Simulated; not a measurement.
C2H6ClFOSi: several calculations on one system

### Relaxation

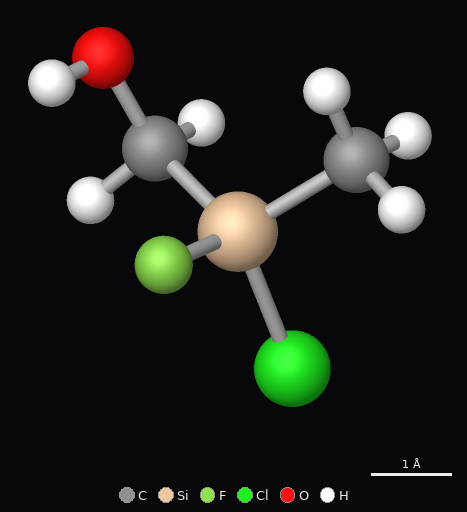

Starting structure of C$_{2}$H$_{6}$ClFOSi. The picture is a ball-and-stick view, seen from a free direction.

The run was meant to prepare an end point of a later path (hydrogen shift) calculation, from a guessed geometry; whether the relaxed structure still is that end point isn't judged here.

All numbers below come from an electronic-structure code, RKS PBE-D4/def2-SVP.

Input
```yaml
crystal:
  periodic: [false, false, false]
  atoms:
    - { symbol: C, position_ang: [0.9373, 0.2567, -1.4611] }
    - { symbol: Si, position_ang: [0.4609, 0.5302, 0.3067] }
    - { symbol: F, position_ang: [-0.3008, 1.954, 0.4681] }
    - { symbol: Cl, position_ang: [2.2563, 0.5418, 1.4257] }
    - { symbol: C, position_ang: [-0.703, -0.7968, 0.936] }
    - { symbol: O, position_ang: [-2.0192, -0.8591, 0.376] }
    - { symbol: H, position_ang: [1.5804, 1.0966, -1.8257] }
    - { symbol: H, position_ang: [1.4305, -0.6385, -1.6482] }
    - { symbol: H, position_ang: [-0.0058, 0.3349, -2.0551] }
    - { symbol: H, position_ang: [-0.8362, -0.6589, 2.0566] }
    - { symbol: H, position_ang: [-0.2481, -1.7687, 0.8283] }
    - { symbol: H, position_ang: [-2.4753, -0.0475, 0.6267] }
basis:
  gaussian: { orbitals: def2-SVP }
hamiltonian:
  xc: pbe
  dispersion: d4
relax:
  f_tol: 0.02
  max_steps: 50
```

Launched with:
```bash
dft run input.yaml --threads 2 --pin off --max-ram 3072MiB --backend cpu --events-out ev --progress --plain --runs-dir out
```

What does the optimiser find from here?

Answer. Over 6 geometry steps the energy falls by 26.4 kJ/mol. Largest force component: 3.1 eV/Å at the start, 0.017 eV/Å at the end. H12 moves most after the best rigid fit: 0.32 Å. Largest moves by element: H 0.32 Å, O 0.20 Å, F 0.10 Å, Cl 0.09 Å, C 0.08 Å, Si 0.07 Å. Among the contacts that change: C1–H8 1.039 → 1.109 Å, Si2–Cl4 2.116 → 2.081 Å, C5–H11 1.078 → 1.111 Å, Si2–F3 1.623 → 1.649 Å. Among the angles between lasting bonds that change: Si2–C5–O6 118.1° → 107.7°, O6–C5–H10 106.4° → 113.3°, C1–Si2–Cl4 106.7° → 111.5°. Cost: 24 s on 2 threads of Intel(R) Xeon(R) Platinum 8259CL CPU @ 2.50GHz (Skylake/Cascade Lake), with other jobs on the host, peak memory 0.2 GiB.

History of the run:

```tsv
step	E − E(0), kJ/mol	largest force component, eV/Å
0	0.00	3.1399
1	-22.73	0.8781
2	-25.32	0.2350
3	-25.91	0.1253
4	-26.20	0.1132
5	-26.33	0.0479
6	-26.37	0.0170
```

Final geometry:

```xyz
12

C     0.8868    0.2750   -1.4742
Si    0.4898    0.4720    0.3334
F    -0.3350    1.8869    0.5284
Cl    2.2197    0.5932    1.4837
C    -0.7013   -0.8352    1.0009
O    -1.9364   -0.7005    0.2902
H     1.3637    1.1873   -1.8846
H     1.5696   -0.5828   -1.6375
H    -0.0579    0.0829   -2.0235
H    -0.8185   -0.7614    2.1098
H    -0.3131   -1.8563    0.7995
H    -2.2903    0.1834    0.5079
```

After the run, drawn alike:

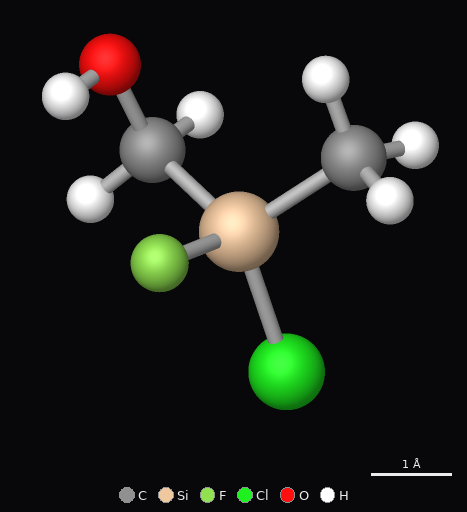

### Relaxation

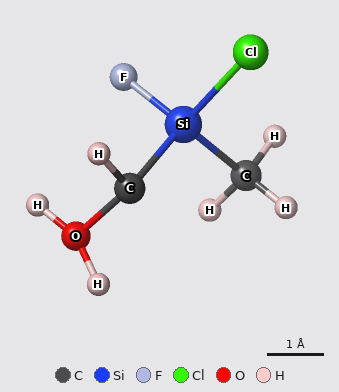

Starting structure of C$_{2}$H$_{6}$ClFOSi. The picture is a ball-and-stick view, seen at a tilt.

The run was meant to prepare an end point of a later path (hydrogen shift) calculation, from a guessed geometry; whether the relaxed structure still is that end point isn't judged here.

Computed with RKS PBE-D4/def2-SVP.

Input
```yaml
crystal:
  periodic: [false, false, false]
  atoms:
    - { symbol: C, position_ang: [0.9373, 0.2567, -1.4611] }
    - { symbol: Si, position_ang: [0.4609, 0.5302, 0.3067] }
    - { symbol: F, position_ang: [-0.3008, 1.954, 0.4681] }
    - { symbol: Cl, position_ang: [2.2563, 0.5418, 1.4257] }
    - { symbol: C, position_ang: [-0.703, -0.7968, 0.936] }
    - { symbol: O, position_ang: [-2.0192, -0.8591, 0.376] }
    - { symbol: H, position_ang: [1.5804, 1.0966, -1.8257] }
    - { symbol: H, position_ang: [1.4305, -0.6385, -1.6482] }
    - { symbol: H, position_ang: [-0.0058, 0.3349, -2.0551] }
    - { symbol: H, position_ang: [-0.8362, -0.6589, 2.0566] }
    - { symbol: H, position_ang: [-1.96575, -1.75985, -0.0313] }
    - { symbol: H, position_ang: [-2.4753, -0.0475, 0.6267] }
basis:
  gaussian: { orbitals: def2-SVP }
hamiltonian:
  xc: pbe
  dispersion: d4
relax:
  f_tol: 0.02
  max_steps: 50
```

Run as
```bash
dft run input.yaml --threads 2 --pin off --max-ram 3072MiB --backend cpu --events-out ev --progress --plain --runs-dir out
```

### Predict the outcome.

H10 moves most after the best rigid fit: 1.61 Å. By element the largest moves are H 1.61 Å, O 0.93 Å, F 0.90 Å, Cl 0.87 Å, C 0.58 Å, Si 0.34 Å. Near-neighbour distances that change, for instance: C5–O6 1.432 → 1.618 Å, Si2–F3 1.623 → 1.709 Å, C1–H8 1.039 → 1.110 Å, Si2–C5 1.874 → 1.820 Å. Bond angles that change, for instance: H11–O6–H12 154.0° → 104.8°, Si2–C5–O6 118.1° → 103.6°, Cl4–Si2–C5 110.7° → 124.0°. Among other motions, groups turn about Si2–C5 by about 80°. Over 19 accepted moves (21 points after the start) the energy falls by 1.596 eV. The largest force component goes from 3.7 to 0.017 eV/Å. The line search rejected the trial steps at points 4, 17 of the run, counted from 0. Cost: 73 s on 2 threads of Intel(R) Xeon(R) Platinum 8259CL CPU @ 2.50GHz (Skylake/Cascade Lake), on a shared host, peak memory 0.21 GiB.

Final geometry:

```xyz
12

C     1.1793    0.2860   -1.5234
Si    0.2935    0.2989    0.1164
F    -0.9573    1.4633    0.1022
Cl    1.6498    1.1567    1.5001
C    -0.7486   -1.1491    0.4787
O    -2.0279   -0.5169    1.2422
H     1.7226    1.2348   -1.7000
H     1.9232   -0.5377   -1.5278
H     0.4603    0.1010   -2.3450
H    -0.4149   -1.9425    1.1716
H    -2.7682   -0.8869    0.7213
H    -1.9525    0.4458    0.9381
```

The end point in the same view:

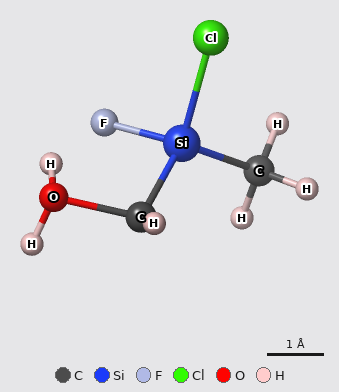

### Path

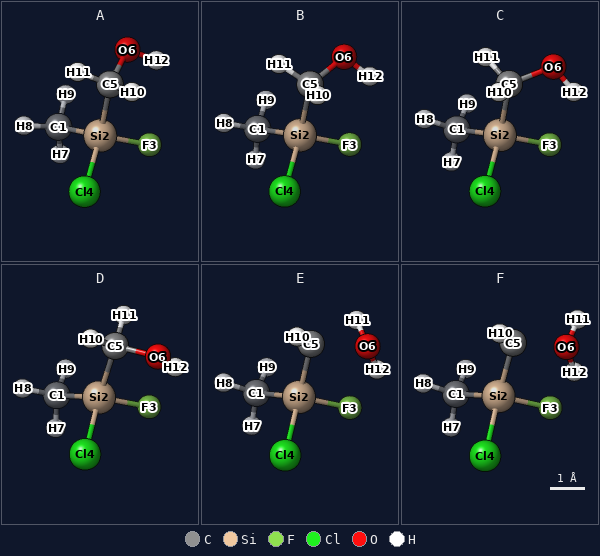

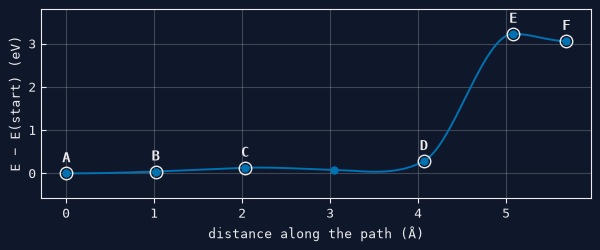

A search for the minimum-energy path of C₂H₆ClFOSi by the nudged elastic band. Images are numbered from 0 (start) to 6 (end). Frames A to F are images 0, 1, 2, 4, 5, 6. A ball-and-stick model, seen from a free direction.

All numbers below come from an electronic-structure code, RKS PBE-D4/def2-SVP. Settings: 5 movable images; climbing image; force threshold 0.05 eV/Å; iteration limit 60; starting path through a guess of the saddle point.

Describe the mechanism and the energy profile.

Answer. Forward barrier 3.23 eV, backward barrier 0.17 eV, with image 5 at the top; the reaction energy is +3.06 eV. The path has more than one stage, and so few images may leave a stage unresolved. Breaking: C5–H11 (1.11 → 1.56 at the top → 2.05 Å). Forming: O6–H11 (2.06 → 1.04 at the top → 0.98 Å). The band converged in 36 iterations. The largest component of the band force went from 35 to 0.044 eV/Å. The climbing image converged on the top of the path. Its vibrational analysis gives one imaginary mode (851i cm⁻¹), as a transition state must have.

Cost: 8.8 min on 2 threads of Intel(R) Xeon(R) Platinum 8259CL CPU @ 2.50GHz (Skylake/Cascade Lake) (shared host), peak memory 0.2 GiB.
